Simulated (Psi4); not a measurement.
**Field calculation, with input and output: CH6B (charge −1) (part 1 of 2)**

- system: CH6B, charge −1, SMILES [H][B-]([H])([H])C
- method: DLPNO-CCSD(T0)/pcSseg-1, RHF, in an applied electric field (Psi4 1.11)

The geometry comes from this level: GFN2-xTB.

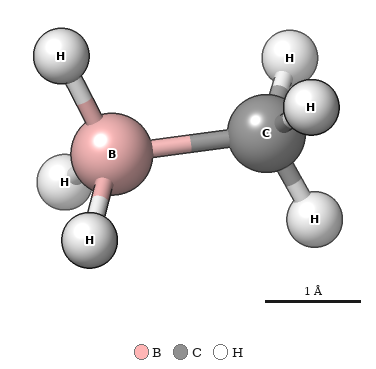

*The structure as given in the input (ball-and-stick view, seen at a tilt).*

Bond lengths as drawn: B–C 1.65 Å, B–H 1.23 Å and C–H 1.10 Å.

Input file (ch6b.py):
```python
import psi4

psi4.set_memory(1600000000)
psi4.set_num_threads(1)
psi4.set_output_file('psi4.out', False)

molecule = psi4.geometry("""
-1 1
B     -0.00400622     0.00572587    -1.55006675
C      0.00408181    -0.00538572     1.56628060
H     -1.90896354     0.07917952     2.35327594
H      1.03970842     1.60615382     2.35257674
H      0.88750987    -1.71088244     2.34116280
H      2.17592515    -0.06659395    -2.36047580
H     -1.03207392     1.93551419    -2.34377062
H     -1.16220046    -1.84371129    -2.35896402
units bohr
symmetry c1
no_reorient
no_com
""")

options = {'basis': 'pcSseg-1', 'freeze_core': True, 'pno_convergence': 'normal', 'scf_type': 'df', 'perturb_h': True, 'perturb_with': 'dipole', 'perturb_dipole': [0.001, 0.0, 0.0]}
psi4.set_options(options)

E = psi4.energy('dlpno-ccsd(t0)', molecule=molecule)
print(f'dlpno-ccsd(t0) energy: {E:.10f} Eh')
```

Hardware: 1 thread of Intel Xeon (Granite Rapids), 64 GiB of memory available, shared host.

Command:
```bash
python ch6b.py
```

The program's output:
```
Psi4 1.11 release

   => Loading Basis Set <=

    Name: PCSSEG-1
    Role: ORBITAL
    Keyword: BASIS

         ---------------------------------------------------------
                                   SCF
                              RHF Reference
                        1 Threads,   1525 MiB Core
         ---------------------------------------------------------

  ==> Geometry <==

    Molecular point group: c1
    Full point group: C1

    Geometry (in Bohr), charge = -1, multiplicity = 1:

       Center              X                  Y                   Z               Mass
    ------------   -----------------  -----------------  -----------------  -----------------
         B           -0.004006220000     0.005725870000    -1.550066750000    11.009305360000
         C            0.004081810000    -0.005385720000     1.566280600000    12.000000000000
         H           -1.908963540000     0.079179520000     2.353275940000     1.007825032230
         H            1.039708420000     1.606153820000     2.352576740000     1.007825032230
         H            0.887509870000    -1.710882440000     2.341162800000     1.007825032230
         H            2.175925150000    -0.066593950000    -2.360475800000     1.007825032230
         H           -1.032073920000     1.935514190000    -2.343770620000     1.007825032230
         H           -1.162200460000    -1.843711290000    -2.358964020000     1.007825032230

  Running in c1 symmetry.

  Rotational constants: A =      2.35854  B =      0.58963  C =      0.58962 [cm^-1]
  Rotational constants: A =  70707.14648  B =  17676.77885  C =  17676.48696 [MHz]
  Nuclear repulsion =   35.575085666411994

  Charge       = -1
  Multiplicity = 1
  Electrons    = 18
  Nalpha       = 9
  Nbeta        = 9

  ==> Algorithm <==

  SCF Algorithm Type is DF.
  DIIS enabled.
  MOM disabled.
  Fractional occupation disabled.
  Guess Type is SAD.
  Energy threshold   = 1.00e-08
  Density threshold  = 1.00e-08
  Integral threshold = 1.00e-12

  ==> Primary Basis <==

  Basis Set: PCSSEG-1
    Blend: PCSSEG-1
    Number of shells: 32
    Number of basis functions: 64
    Number of Cartesian functions: 66
    Spherical Harmonics?: true
    Max angular momentum: 2

   => Loading Basis Set <=

    Name: (PCSSEG-1 AUX)
    Role: JKFIT
    Keyword: DF_BASIS_SCF

  ==> Integral Setup <==

  DFHelper Memory: AOs need 0.009 GiB; user supplied 1.118 GiB.
  SCF_SUBTYPE=INCORE selected. In-core MEM_DF algorithm will be used.
  Using in-core AOs.

  ==> MemDFJK: Density-Fitted J/K Matrices <==

    J tasked:                   Yes
    K tasked:                   Yes
    wK tasked:                   No
    Memory [MiB]:              1144
    Algorithm:                 Core
    Schwarz Cutoff:           1E-12
    Mask sparsity (%):       0.0000
    Fitting Condition:        1E-10

   => Auxiliary Basis Set <=

  Basis Set: (PCSSEG-1 AUX)
    Blend: DEF2-UNIVERSAL-JKFIT
    Number of shells: 86
    Number of basis functions: 258
    Number of Cartesian functions: 298
    Spherical Harmonics?: true
    Max angular momentum: 4

  Perturbing V by 0.001000 mu(x).
  Minimum eigenvalue in the overlap matrix is 6.2258701500E-03.
  Reciprocal condition number of the overlap matrix is 1.0883015545E-03.
    Using symmetric orthogonalization.

  ==> Pre-Iterations <==

  SCF Guess: Superposition of Atomic Densities via on-the-fly atomic UHF (no occupation information).

   -------------------------
    Irrep   Nso     Nmo
   -------------------------
     A         64      64
   -------------------------
    Total      64      64
   -------------------------

  ==> Iterations <==

                           Total Energy        Delta E     RMS |[F,P]|

   @DF-RHF iter SAD:   -65.19613831854059   -6.51961e+01   0.00000e+00
   @DF-RHF iter   1:   -65.84465825862804   -6.48520e-01   7.65179e-03 ADIIS/DIIS
   @DF-RHF iter   2:   -65.97406975707386   -1.29411e-01   3.60568e-03 ADIIS/DIIS
   @DF-RHF iter   3:   -66.00438473956179   -3.03150e-02   4.76691e-04 ADIIS/DIIS
   @DF-RHF iter   4:   -66.00552222752381   -1.13749e-03   1.34057e-04 ADIIS/DIIS
   @DF-RHF iter   5:   -66.00559475086946   -7.25233e-05   2.48073e-05 DIIS
   @DF-RHF iter   6:   -66.00559911550911   -4.36464e-06   4.41743e-06 DIIS
   @DF-RHF iter   7:   -66.00559924312770   -1.27619e-07   6.71323e-07 DIIS
   @DF-RHF iter   8:   -66.00559924616623   -3.03852e-09   1.72228e-07 DIIS
   @DF-RHF iter   9:   -66.00559924636120   -1.94973e-10   2.12258e-08 DIIS
   @DF-RHF iter  10:   -66.00559924636372   -2.51532e-12   3.70427e-09 DIIS
  Energy and wave function converged.

  ==> Post-Iterations <==

    Orbital Energies [Eh]
    ---------------------

    Doubly Occupied:

       1A    -10.975843     2A     -7.286828     3A     -0.714582
       4A     -0.435867     5A     -0.334521     6A     -0.334291
       7A     -0.196743     8A     -0.182034     9A     -0.181374

    Virtual:

      10A      0.349293    11A      0.407134    12A      0.409585
      13A      0.429767    14A      0.469041    15A      0.469441
      16A      0.469775    17A      0.603592    18A      0.603819
      19A      0.704022    20A      0.801279    21A      0.801935
      22A      0.977705    23A      1.049237    24A      1.049541
      25A      1.063048    26A      1.124749    27A      1.128954
      28A      1.129282    29A      1.157255    30A      1.539721
      31A      1.749699    32A      1.749847    33A      1.990150
      34A      1.990322    35A      2.060161    36A      2.162998
      37A      2.163110    38A      2.422757    39A      2.422971
      40A      2.430334    41A      2.442346    42A      2.454557
      43A      2.623758    44A      2.623931    45A      2.699585
      46A      2.699749    47A      2.906403    48A      2.964274
      49A      2.964609    50A      3.089628    51A      3.090369
      52A      3.090957    53A      3.168836    54A      3.304820
      55A      3.304930    56A      3.583984    57A      3.594539
      58A      3.646742    59A      3.647251    60A      4.046344
      61A      4.047313    62A      4.698026    63A      4.974254
      64A      4.975455

    Final Occupation by Irrep:
              A
    DOCC [     9 ]
    NA   [     9 ]
    NB   [     9 ]

  @DF-RHF Final Energy:   -66.00559924636372

   => Energetics <=

    Nuclear Repulsion Energy =             35.5750856664119937
    One-Electron Energy =                -161.8772044909288752
    Two-Electron Energy =                  60.2965195781531733
    Total Energy =                        -66.0055992463637153

Computation Completed

Properties will be evaluated at   0.000000,   0.000000,   0.000000 [a0]

Properties computed using the SCF density matrix

 Multipole Moments:

 ------------------------------------------------------------------------------------
     Multipole            Electronic (a.u.)      Nuclear  (a.u.)        Total (a.u.)
 ------------------------------------------------------------------------------------

 L = 1.  Multiply by 2.5417464519 to convert [e a0] to [Debye]
 Dipole X            :         -0.0369376            0.0043653           -0.0325724
 Dipole Y            :         -0.0002843           -0.0040251           -0.0043094
 Dipole Z            :         -0.2879105            1.6311549            1.3432444
 Magnitude           :                                                    1.3436461

 ------------------------------------------------------------------------------------

	total time  =          1 seconds =       0.02 minutes

  //>>>>>>>>>>>>>>>>>>>>>>>>>>>>>>>>>>>//
  //           DLPNO-CCSD(T)           //
  //<<<<<<<<<<<<<<<<<<<<<<<<<<<<<<<<<<<//

   => Loading Basis Set <=

    Name: (PCSSEG-1 AUX)
    Role: RIFIT
    Keyword: DF_BASIS_CC

   --------------------------------------------
                    DLPNO-CCSD
   --------------------------------------------

  DLPNO convergence set to NORMAL.

  Detailed DLPNO thresholds and cutoffs:
    T_CUT_PNO        = 3.3300e-07
    T_DIAG_SCALE     = 3.0000e-02
    T_CORE_SCALE     = 1.0000e-02
    T_CUT_TRACE      = 9.9000e-01
    T_CUT_ENERGY     = 9.9000e-01
    T_CUT_PAIRS      = 1.0000e-04
    T_CUT_PAIRS_MP2  = 1.0000e-06
    T_CUT_PRE        = 1.0000e-06
    T_CUT_DO_PRE     = 3.0000e-02
    T_CUT_MKN        = 1.0000e-03
    T_CUT_PNO_MP2    = 3.3300e-09
    T_CUT_TRACE_MP2  = 9.9900e-01
    T_CUT_ENERGY_MP2 = 9.9700e-01
    T_CUT_DO         = 1.0000e-02
    T_CUT_DO_IJ      = 1.0000e-05
    T_CUT_DO_UV      = 1.0000e-05
    T_CUT_CLMO       = 1.0000e-04
    T_CUT_CPAO       = 1.0000e-04
    S_CUT            = 1.0000e-08
    F_CUT            = 1.0000e-05
    INTS_TOL (AO)    = 1.0000e-10
    MIN_PNOS         =      5

  ==> Basis Set Information <==

   ----------------------------------------------
      NBF   NFRZC   NACT   NDOCC   NVIR   NAUX
   ----------------------------------------------
       64      2      7       9      55    180
   ----------------------------------------------

  ==> Boys Localizer <==

    Convergence =   1.000E-12
    Maxiter     =        1000

    Iteration                   Metric       Residual
    @Boys    0   1.7816489233212398E+01              -
    @Boys    1   3.9737004575979341E+01   1.230350E+00
    @Boys    2   4.3317290805101749E+01   9.009955E-02
    @Boys    3   4.3372546426696061E+01   1.275602E-03
    @Boys    4   4.3372646131887990E+01   2.298809E-06
    @Boys    5   4.3372646868108092E+01   1.697430E-08
    @Boys    6   4.3372646882474506E+01   3.312321E-10
    @Boys    7   4.3372646882602183E+01   2.943731E-12
    @Boys    8   4.3372646882602922E+01   1.703757E-14

    Boys Localizer converged.

  ==> Crude Prescreening (Determines Semicanonical-MP2 Pairs) <==

    T_CUT_MKN set to 1.000e-01
    T_CUT_DO  set to 2.000e-02

  ==> Forming Local MO Domains <==

    Auxiliary BFs per Local MO:
      Average =   66 AUX BFs (2 atoms)
      Min     =   62 AUX BFs (2 atoms)
      Max     =   96 AUX BFs (2 atoms)

    Projected AOs per Local MO:
      Average =   53 PAOs (5 atoms)
      Min     =   49 PAOs (5 atoms)
      Max     =   64 PAOs (8 atoms)

    Local MOs per Local MO:
      Average =    7 LMOs
      Min     =    7 LMOs
      Max     =    7 LMOs

    Screened 0 of 49 LMO pairs (0.00 %)
             0 pairs met overlap criteria
             7 pairs met energy criteria

    Screened LMO pair energy =  0.000000000000

  ==> Merging LMO Domains into LMO Pair Domains <==

    Auxiliary BFs per Local MO pair:
      Average =  100 AUX BFs (3 atoms)
      Min     =   62 AUX BFs (2 atoms)
      Max     =  124 AUX BFs (4 atoms)

    Local MOs per Local MO pair:
      Average =    7 LMOs
      Min     =    7 LMOs
      Max     =    7 LMOs
```

Timing: the Psi4 run behind this (8 atoms in its input) needed 6.3 s of wall time on one thread of Intel Xeon 6975P-C (Granite Rapids). The machine was shared with other jobs, which can slow a run.
